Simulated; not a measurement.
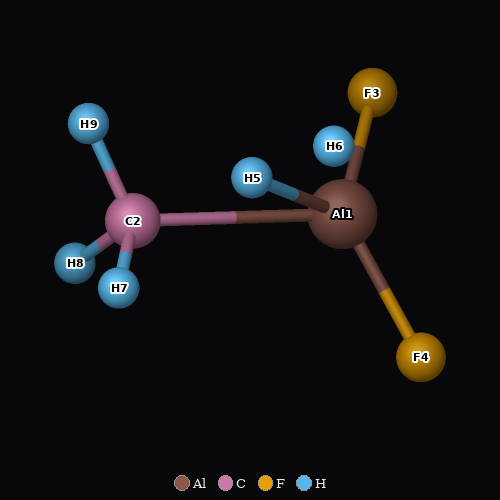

The system is the reacting system CH₅AlF₂ (fragments CH₃AlF₂ + H₂ where the first distance is long, AlF₂H + CH₄ where the second is long); the picture shows the reference structure. 
- First axis: distance C2–H5 (bond that forms). Second axis: distance H5–H6 (bond that breaks).
- Relaxed at each point: all other coordinates.
- The grid has 9 × 9 points.
- Points are written as (first, second).
- Energies are in kJ/mol, from a guessed transition structure relaxed with its forming and breaking bonds held.
- Energies and slopes of some neighbouring points disagree (a jump in structure or state, or too coarse a mesh). The reference is spin-restricted, so regions where a bond is pulled apart into radicals lie too high.
- All numbers below come from an electronic-structure code, RKS r2SCAN-D4/def2-SVP.

Its coordinates:

```xyz
9

Al   -0.8182   -0.0454   -0.9374
C     0.9245    0.2305    0.5138
F    -0.6354   -1.2480   -2.0556
F    -1.7364    1.2989   -1.2197
H    -0.3309   -0.3727    0.7026
H    -1.2042   -0.8065    0.8719
H     0.7198    0.8790    1.3814
H     1.6719    0.7660   -0.1046
H     1.4088   -0.7018    0.8476
```

Range: distance C2–H5 (bond that forms) from 0.963 to 2.463 Å; distance H5–H6 (bond that breaks) from 0.666 to 2.466 Å.

What landscape does the calculation give?

Answer. The lowest grid point is at (1.074 Å, 2.466 Å), −204 kJ/mol from a guessed transition structure relaxed with its forming and breaking bonds held. It lies in a valley that leaves the map towards separated partners. The energy also falls towards the edge at (2.463 Å, 0.800 Å) (34 kJ/mol above the lowest), where a further well may lie outside the range. The highest grid point, (0.963 Å, 0.666 Å), lies 442 kJ/mol above the lowest.

| second ↓, first → | 0.963 | 1.074 | 1.228 | 1.403 | 1.594 | 1.797 | 2.010 | 2.232 | 2.463 |
| --- | --- | --- | --- | --- | --- | --- | --- | --- | --- |
| 2.466 | −164 | −204 | −187 | −130 | −58 | 14 | 77 | 130 | 173 |
| 2.189 | −159 | −200 | −186 | −130 | −59 | 11 | 73 | 125 | 169 |
| 1.922 | −147 | −190 | −178 | −124 | −56 | 11 | 71 | 121 | 164 |
| 1.666 | −125 | −170 | −162 | −114 | −51 | 10 | 63 | 106 | 130 |
| 1.423 | −107 | −136 | −135 | −96 | −46 | 0 | 31 | 46 | 55 |
| 1.194 | −73 | −120 | −93 | −72 | −46 | −35 | −35 | −36 | −36 |
| 0.984 | −9 | −64 | −26 | −42 | −69 | −93 | −108 | −117 | −122 |
| 0.800 | 98 | 32 | 60 | −24 | −84 | −124 | −148 | −162 | −170 |
| 0.666 | 239 | 163 | 148 | 35 | −44 | −94 | −124 | −141 | −151 |

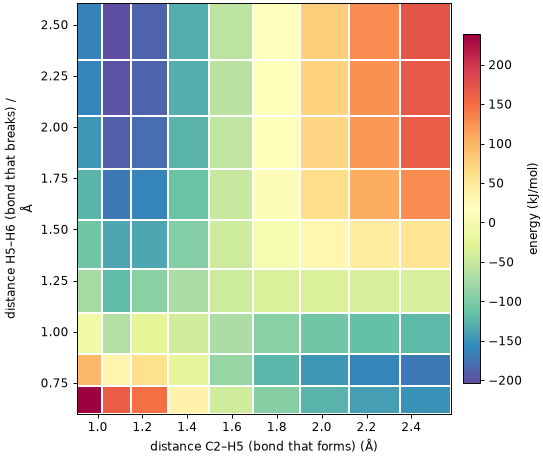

The picture shows one coloured cell a grid point.

Each point was launched as `dft run input.yaml --threads 1 --pin off --max-ram 2560MiB --backend cpu --events-out ev --progress --plain --runs-dir out`. Time for the 81 points that were run: 33 min on 1 thread of Arm Neoverse V1, on a shared host.
